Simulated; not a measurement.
**Abstraction of Cl: SbCl3 + CHBr2 → SbCl2 + CHBr2Cl**

Species: SbCl3 `[Cl][Sb]([Cl])[Cl]`, singlet; CHBr2 `Br[CH]Br`, doublet; SbCl2 `[Cl][Sb][Cl]`, doublet; CHBr2Cl (chlorodibromomethane) `ClC(Br)Br`, singlet. A radical takes Cl: the energy is the difference in strength between the Sb–Cl bond broken and the C–Cl bond made.

Shapes, held fixed at every level: PBE0-D4/def2-TZVP. Programs: an electronic-structure code. The zero-point and thermal change to 298 K, harmonic and unscaled (PBE0-D4/def2-TZVP), is +5.1 kJ/mol.

| level | kind | ΔH(298 K) (kJ/mol) | less CCSD(T)/def2-TZVPP | core time (sum over the molecules) |
| --- | --- | --- | --- | --- |
| HF/def2-TZVPP | Hartree–Fock | +41.1 | +26.0 | – |
| r2SCAN0-D4/def2-TZVPP | global hybrid | +33.8 | +18.7 | 79 s |
| wB97M-V/def2-TZVPP | range-separated hybrid | +13.3 | -1.8 | 2.5 min |
| wB97X-V/def2-TZVPP | range-separated hybrid | +22.0 | +6.9 | 96 s |
| B2PLYP/def2-TZVPP | double hybrid | +23.1 | +8.0 | 60 s |
| CCSD(T)/def2-SVP | coupled cluster or CI | +7.1 | -8.0 | 37 s |
| CCSD(T)/def2-TZVPP | coupled cluster or CI | +15.1 | 0.0 | 6.4 min |

The highest level, CCSD(T)/def2-TZVPP, gives ΔH(298 K) = +15.1 kJ/mol; the levels span +7.1 to +41.1. The column of differences is taken from that level and isn't an error. No measured value is set beside it here. Open shells run unrestricted. For atoms past krypton def2 sets carry core potentials with scalar relativity. Relativity is left out for Br. Outer-core shells of Br, Sb are correlated in most correlated rows, in sets that cover them unevenly. Core time is wall time times threads, on shared x86 and Arm servers, and rough.

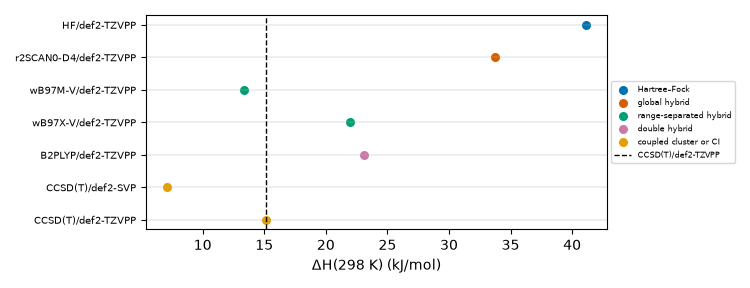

The values of the table, level by level.

Cost: 28 timed runs behind this (inputs of 3 to 5 atoms) took 2.2 to 70 s of wall time each (median 11 s), on 2 to 4 threads of Arm Neoverse V1 (where recorded). Of these: CCSD(T)/def2-SVP single point (4 runs), 2.2 to 8 s each; wB97X-V/def2-TZVPP single point (4 runs), 6.5 to 15 s each; wB97M-V/def2-TZVPP single point (4 runs), 9.5 to 23 s each; PBE0-D4/def2-TZVP vibrational analysis (4 runs), 44 to 63 s each. Each time covers all that its run computed. Some hosts were shared with other jobs. The program was a development build.
